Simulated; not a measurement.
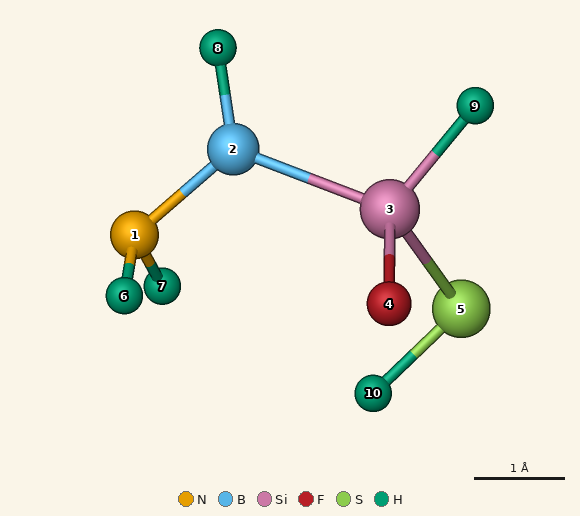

BSiNH₅SF, before the relaxation. Style: ball-and-stick. Shown at a tilt.

The run was meant to prepare an end point of a later path (hydrogen shift) calculation, from a guessed geometry; whether the relaxed structure still is that end point isn't judged here.

All numbers below come from RKS CAM-B3LYP-D4/def2-SVP.

The input:
```yaml
crystal:
  periodic: [false, false, false]
  atoms:
    - { symbol: "N", position_ang: [-1.359, -0.59, -1.049] }
    - { symbol: B, position_ang: [-0.8462, -0.7354, 0.3383] }
    - { symbol: Si, position_ang: [0.8752, -0.0243, 0.7881] }
    - { symbol: F, position_ang: [2.1496, -0.7069, -0.2024] }
    - { symbol: S, position_ang: [0.9181, 2.098, 0.5271] }
    - { symbol: H, position_ang: [-0.7166, -0.9353, -1.732] }
    - { symbol: H, position_ang: [-1.4228, 0.4846, -1.2398] }
    - { symbol: H, position_ang: [-1.4292, -1.3026, 1.1441] }
    - { symbol: H, position_ang: [1.2125, -0.3338, 2.2462] }
    - { symbol: H, position_ang: [0.7014, 1.9945, -0.8177] }
basis:
  gaussian: { orbitals: def2-SVP }
hamiltonian:
  xc: cam_b3lyp
  dispersion: d4
relax:
  f_tol: 0.02
  max_steps: 50
```

Run as
```bash
dft run input.yaml --threads 2 --pin off --max-ram 3072MiB --backend cpu --events-out ev --progress --plain --runs-dir out
```

Question: What does the optimiser find from here?

Answer: After 19 geometry steps the energy has fallen by 208.2 kJ/mol. Largest force component: 3.8 eV/Å at the start, 0.018 eV/Å at the end. The atom that moves furthest after the best rigid fit is H7 (1.70 Å). By element the largest moves are H 1.70 Å, S 0.68 Å, F 0.49 Å, B 0.44 Å, N 0.38 Å, Si 0.14 Å. Some distances before and after: Si3–F4 1.752 → 1.643 Å, N1–B2 1.486 → 1.383 Å, B2–Si3 1.916 → 2.005 Å, N1–H7 1.093 → 1.014 Å. Among the angles between lasting bonds that change: B2–N1–H7 106.2° → 123.9°, B2–N1–H6 112.5° → 122.0°, H6–N1–H7 104.9° → 114.1°. Among other motions, groups turn about B2–Si3 by about 55°, Si3–S5 by about 20°.

Final geometry:

```xyz
10

N    -1.1181   -0.8788   -1.0444
B    -0.9327   -0.3231    0.2083
Si    0.9782    0.0188    0.7095
F     1.8285   -0.5988   -0.5531
S     1.4317    2.0943    0.9681
H    -0.3370   -1.1254   -1.6450
H    -2.0277   -1.0883   -1.4409
H    -1.8896   -0.0555    0.8917
H     1.5199   -0.6162    1.9380
H     0.6297    2.5220   -0.0294
```

The end point in the same view:

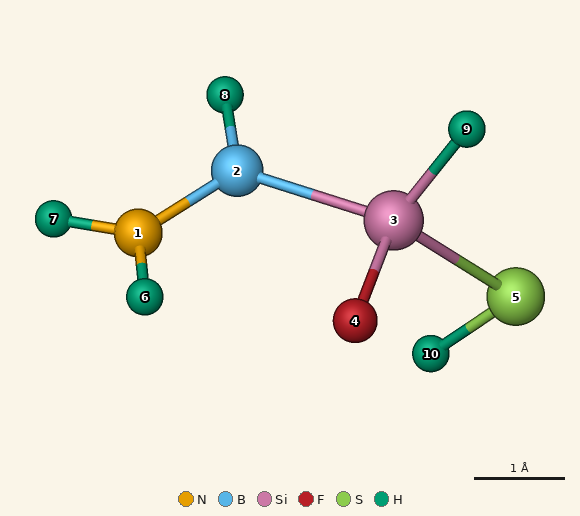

Timing: the CAM-B3LYP-D4/def2-SVP relaxation behind this (10 atoms in its input) took 40 s of wall time on 2 threads of Intel Xeon 6975P-C (Granite Rapids), with a peak memory of 0.28 GiB. The host was shared with other jobs. The program was a development build.
